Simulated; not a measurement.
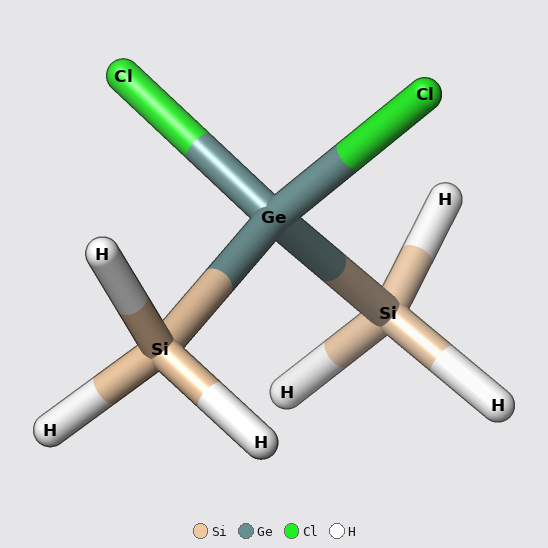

Starting geometry of the run.

Input:

```yaml
crystal:
  periodic: [false, false, false]
  atoms:
    - {symbol: Si, position_ang: [-2.102296, 0.356433, 0.189551]}
    - {symbol: Ge, position_ang: [0.157350, 0.358836, -0.579431]}
    - {symbol: Si, position_ang: [1.931962, -0.805240, 0.512820]}
    - {symbol: Cl, position_ang: [0.110657, -0.373112, -2.621787]}
    - {symbol: Cl, position_ang: [0.764563, 2.439586, -0.685588]}
    - {symbol: H, position_ang: [-2.138512, 0.928557, 1.559140]}
    - {symbol: H, position_ang: [-2.596826, -1.043366, 0.210037]}
    - {symbol: H, position_ang: [-2.901573, 1.182636, -0.746550]}
    - {symbol: H, position_ang: [2.060976, -0.284400, 1.897195]}
    - {symbol: H, position_ang: [3.175367, -0.564008, -0.257562]}
    - {symbol: H, position_ang: [1.603731, -2.252923, 0.542776]}
basis:
  gaussian: {orbitals: "6-31G*"}
hamiltonian: {xc: {name: BLYP}}
md: {timestep: 1 fs, n_steps: 30, ensemble: nve, temperature: 1000, initial_velocities: maxwell_boltzmann, seed: 953}
```

It was started with:

```sh
dft run in.yaml --threads 4 --pin off --events-out ev --progress --plain --max-ram 11315MiB
```

What the program printed (its end):

```
mean field -97409.63360591 eV, -3579.7380083961 hartree, gradient 1.4e-5 eV, S^2 0.000000; 1 other end points of the search recorded, 0 dependent functions left out
the calculation of the forces begins
reference -97409.63403398 eV, -3579.7380241276 hartree; 50, 50 occupied and 73, 73 virtual orbitals, 1493 factors
md step    30: t =    30.00 fs  T =   601.6 K  F+E_penalty+E_count = -97409.63360591 eV  E_kin = 0.699836 eV  conserved = -97408.93376958 eV  (28 SCF iters)
Total energy: -97409.63403398 eV, -3579.7380241276 hartree
Atom 0 at    -2.212067     0.422114     0.225151 Å, force    -0.079728    -0.244997    -0.372491 eV/Å
Atom 1 at     0.086437     0.234448    -0.592771 Å, force    -0.131438     1.839597    -0.253425 eV/Å
Atom 2 at     1.991573    -0.597905     0.432041 Å, force     0.542420    -0.696942     0.412609 eV/Å
Atom 3 at     0.131144    -0.474858    -2.686534 Å, force    -0.116901    -0.008093    -0.208994 eV/Å
Atom 4 at     0.931262     2.545711    -0.555335 Å, force    -0.691794    -1.213037    -0.090145 eV/Å
Atom 5 at    -2.165524     0.720019     1.675364 Å, force    -0.009681     0.175747     0.164148 eV/Å
Atom 6 at    -3.053030    -0.771402    -0.035509 Å, force     0.187044    -0.507410     0.143801 eV/Å
Atom 7 at    -2.901179     1.395813    -0.633708 Å, force     0.009598     0.660679    -0.025240 eV/Å
Atom 8 at     2.029805    -0.137548     1.807786 Å, force    -0.437573    -0.041331     1.024704 eV/Å
Atom 9 at     3.221008     0.043150     0.008623 Å, force     0.614749     0.160848    -0.875651 eV/Å
Atom 10 at     1.996122    -2.081744     0.298700 Å, force     0.113304    -0.125061     0.080684 eV/Å
Dipole moment:    -0.317330    -0.549888     0.488417 e Å
```

The run converged.

Run time: the run behind this (11 atoms in its input) took 47 s (wall time) on 4 threads of Arm Neoverse V2. The host was shared, so the time is rough. The program was a development build.
